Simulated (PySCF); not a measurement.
The calculation's input:

```
{"job": {"kind": "nmr", "xc": "PBE0", "basis": "pcSseg-1"}, "charge": 0, "multiplicity": 1}
C     -2.284743     0.673963    -0.443156
N     -2.325877    -0.535830     0.308348
B     -1.686793    -1.780135    -0.233602
N     -0.257550    -1.318231    -0.467864
C      0.492496    -0.458053    -0.680762
Si     1.783154     0.846583    -0.987113
C      3.169726     0.512386     0.261781
H     -1.241576     1.047215    -0.598139
H     -2.711529     0.495186    -1.430752
H     -2.849089     1.464118     0.055211
H     -2.140931    -0.365699     1.287935
H     -1.670456    -2.666147     0.552943
H     -2.078941    -2.074596    -1.318430
H      2.218208     0.656926    -2.372250
H      1.200660     2.175121    -0.777085
H      3.542650    -0.505204     0.180871
H      4.008004     1.184780     0.103042
H      2.823828     0.653934     1.282607
```

Run with:

```sh
OMP_NUM_THREADS=1 python probes_run.py task.json out
```

Geometry: GFN2-xTB.

The calculation used PySCF 2.14.0, PBE0/pcSseg-1, SCF density, gas phase, non-relativistic.

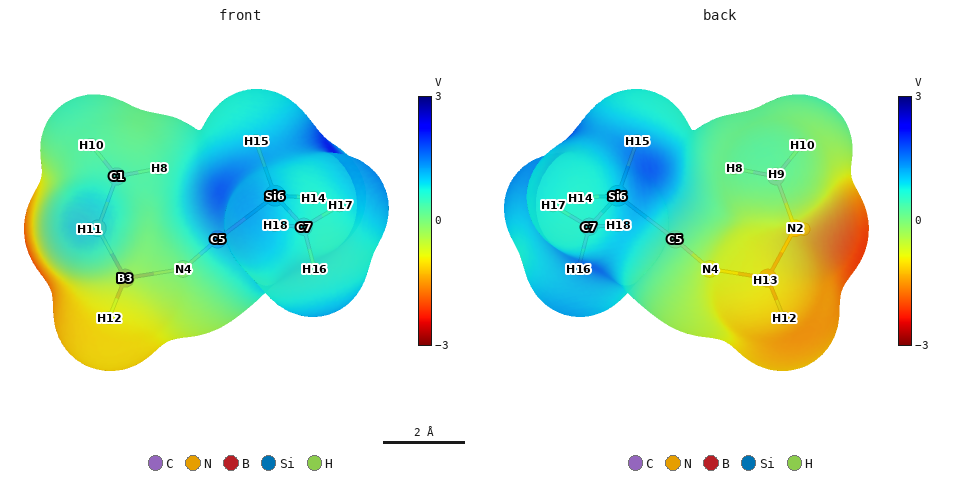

C$_{3}$H$_{11}$BN$_{2}$Si (SMILES CN[BH2-][N+]#C[SiH2]C). The electrostatic potential painted on the density surface at 0.002 e/bohr³, seen from the front and from behind; red is negative and blue positive.

Question: Where is the surface potential most negative and most positive?

Answer: The most negative region (about −2.1 V) lies over N2, the most positive (about +2.1 V) over Si6. N2 is a likely acceptor of a hydrogen bond.

Run time: the PBE0/pcSseg-1 NMR shielding run behind this (18 atoms in its input) took 74 s on one thread of Arm Neoverse N1, with a peak memory of 0.82 GiB. The host was shared with other jobs.
